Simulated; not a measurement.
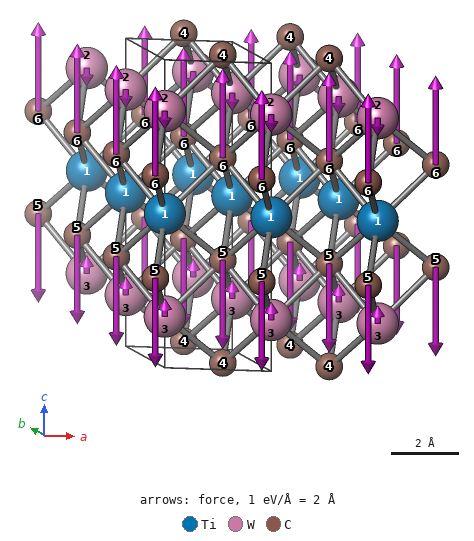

Starting geometry of a crystal of TiW2C3 (a generated structure, set up in P-6m2) (coarse preliminary run) with the computed forces as purple arrows. Style: ball-and-stick. Shown: the cell of the calculation, repeated 2 × 2 × 1 with one cell outlined, slightly off an axis.

Level of theory: DFT PBE, scalar-relativistic, plane waves, PAW. Set-up: plane-wave cutoff 420 eV; k-point mesh 6 × 6 × 2; occupations gaussian; smearing width 0.1 eV; no spin polarisation; cell and atoms relaxed; force threshold 0.04 eV/Å; at most 70 steps.

What follows when this structure is relaxed?

It isn't relaxed: the largest force vector, on C atoms, is 1.38 eV/Å. The atoms end up moving mostly along the starting forces (cosine between the two patterns 0.98). The energy falls by 5.406 eV per cell of the calculation in 6 accepted moves (7 points after the start). The largest force component goes from 1.4 to 0.0023 eV/Å. The pressure goes from −52.68 to −0.21 GPa. At 1 point the geometry stayed and the basis and grid were re-selected for the new cell (energy shift of 11.7 meV per cell of the calculation at most each time). The largest moves relative to the cell, 0.043 Å, are those of C5 and C6. C5 goes along −c. By element the largest moves are C 0.043 Å, W 0.017 Å. Ti stays in place. The volume changes by −27.2 %, with a = b 3.254 → 2.950 Å (−9.3 %), c 9.527 → 8.437 Å (−11.4 %). Near-neighbour distances that change, for instance: Ti1–W2 3.176 → 2.795 Å, W2–W3 3.176 → 2.846 Å, Ti1–Ti1 3.254 → 2.950 Å, W2–W2 3.254 → 2.950 Å. Bond angles that change, for instance: W2–C6–W2 82.8° → 85.6°. The space group stays P-6m2 (No. 187). Cost: 15 s on 1 thread of Intel(R) Xeon(R) 6975P-C (Granite Rapids) (shared host), peak memory 0.41 GiB.
